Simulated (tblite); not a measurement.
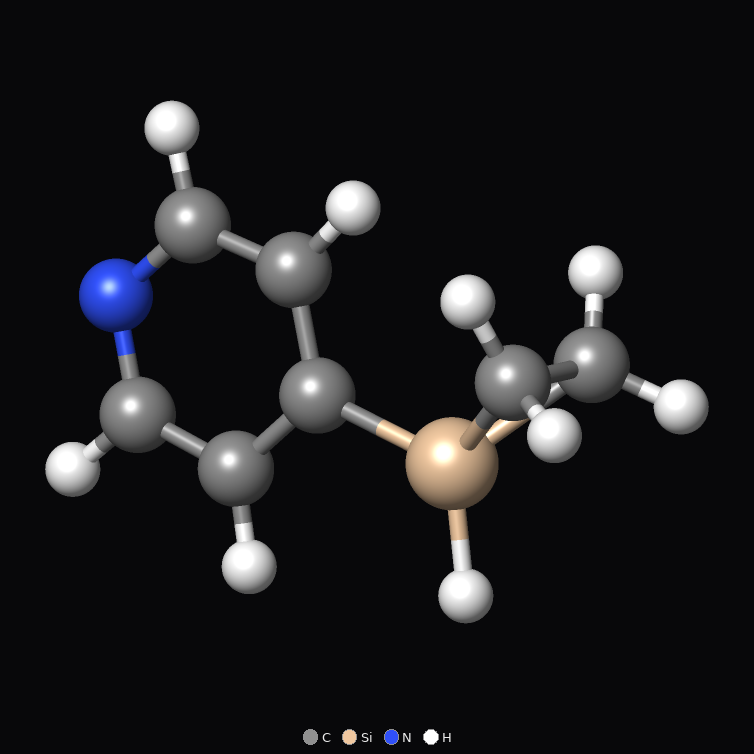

Figure made from data computed with tblite.

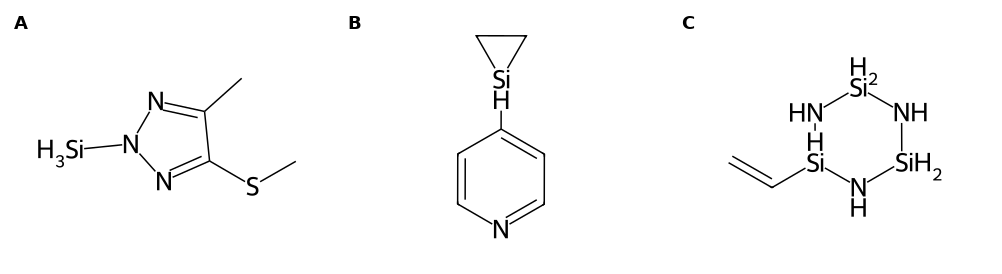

> The first picture shows one of the molecules drawn in the second. Which?

B, `c1cc([SiH]2CC2)ccn1`.

Run times: 3 timed runs behind this (inputs of 18 to 19 atoms) took 0.63 to 0.81 s of wall time each, on one thread of various Arm Neoverse and Intel Xeon processors. The hosts were shared with other jobs.
